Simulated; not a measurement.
# States layer by layer in three layers of puckered SnSe

The density of states of three layers of puckered SnSe, projected onto the atoms of each layer (PBE-D3(BJ), 10 × 10 k-points in the plane). Symbols along the top name the layers, the dashed line is the valence edge. The brightest or darkest 1 % of values share one colour.

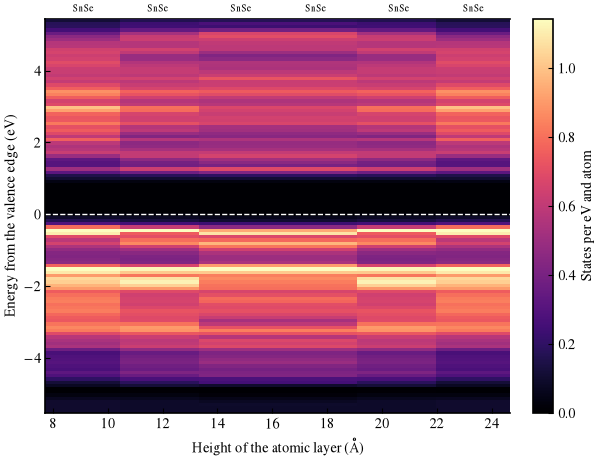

On this mesh of k-points the gap is 0.83 eV, and no layer has states in it. Spin–orbit coupling is left out. The sheet is a model: the run doesn't tell whether it can be made.

Values given without a source come from calculations.

Run time: 4.1 min on 4 threads of Arm Neoverse V1, shared host (SCF, bands and DOS, PBE-D3(BJ), SnSe, 12 atoms, k-mesh 10×10×1, cutoff 420 eV).
